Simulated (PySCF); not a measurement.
## Electronic structure of C2H8AlNO (SMILES C[NH][AlH][O]C) in real space

Input file:

```
{"job": {"kind": "nmr", "xc": "PBE0", "basis": "pcSseg-1"}, "charge": 0, "multiplicity": 1}
C     -2.673248    -0.387210    -0.487652
N     -1.221802    -0.494817    -0.518110
Al    -0.053078     0.510156     0.389877
O      1.583458     0.346765     0.313542
C      2.971415     0.204707     0.248678
H     -2.946122     0.428615     0.181170
H     -3.083474    -0.168513    -1.478945
H     -3.140655    -1.305596    -0.117093
H     -0.931448    -1.242300    -1.141412
H     -0.543123     1.607013     1.312380
H      3.451062     1.179981     0.360753
H      3.263866    -0.223795    -0.713110
H      3.318759    -0.454520     1.048451
```

Run with:

```sh
OMP_NUM_THREADS=1 python probes_run.py task.json out
```

Geometry: GFN2-xTB.

Level of theory: PySCF 2.14.0, PBE0/pcSseg-1, SCF density, gas phase, non-relativistic.

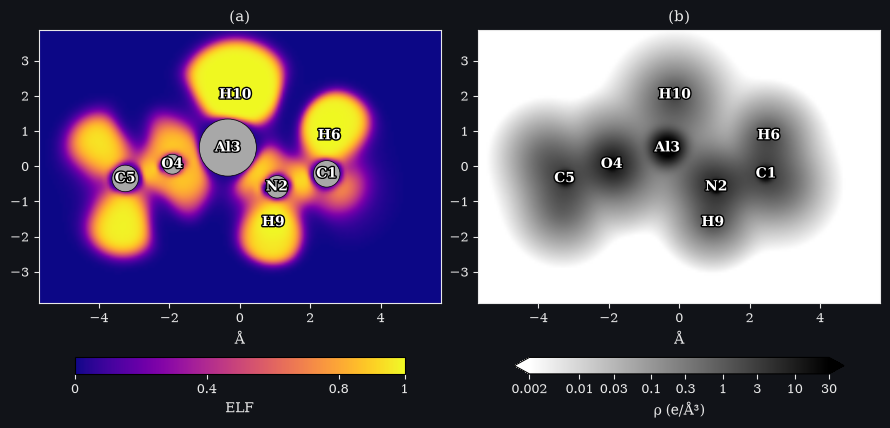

Figure 1. (a) electron localisation function; (b) total electron density on the plane of atoms C1, N2 and Al3. Grey discs cover the atomic cores in the ELF map.

Q: Interpret the plot.

A: The plane passes through C, N, Al, O and H nuclei.
C–O (1.40 Å): ρ is about 2 e/Å³ halfway, with its minimum of 1.7 e/Å³ about 0.5 Å from C; the ELF peaks at about 0.90 between the atoms; a polar covalent bond.
C–N (1.46 Å): ρ is about 1.9 e/Å³ halfway; the ELF peaks at about 0.90 between the atoms, as expected for localised, covalent bonding.
Al–O (1.65 Å): ρ is about 0.85 e/Å³ halfway; the ELF peaks at about 0.80 in the valence shell of O, 0.6 Å from its nucleus, and is about 0.25 at the midpoint.
Al–N (1.79 Å): ρ at the midpoint is about 0.82 e/Å³; the ELF peaks at about 0.90 in the valence shell of N, 0.7 Å from its nucleus, and is about 0.65 at the midpoint.
N–H (1.02 Å): ρ is about 2.8 e/Å³ halfway; the ELF climbs to about 1 towards the hydrogen, as it does in any bond to H (a covalent bond by its length).
The ELF also peaks beside O4, away from the bonds: lone-pair regions.

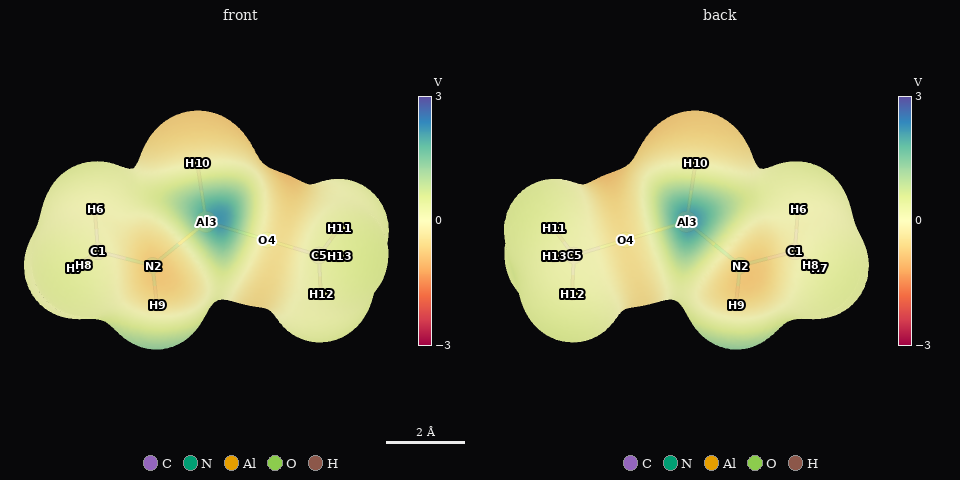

Figure 2. The electrostatic potential painted on the density surface at 0.002 e/bohr³, seen from the front and from behind; red is negative and blue positive.

Q: Describe the electrostatic potential map.

A: The most negative region (about −0.8 V, or −18 kcal/mol for a unit charge) lies over O4, the most positive (about +2.1 V, or +48 kcal/mol for a unit charge) over Al3.

Q: What dipole moment does the calculation give?

A: Its dipole moment is 1.31 D.

The PBE0/pcSseg-1 NMR shielding run behind this (13 atoms in its input) took 22 s on one thread of Intel Xeon at 2.7 GHz, with a peak memory of 0.62 GiB. The host was shared with other jobs.
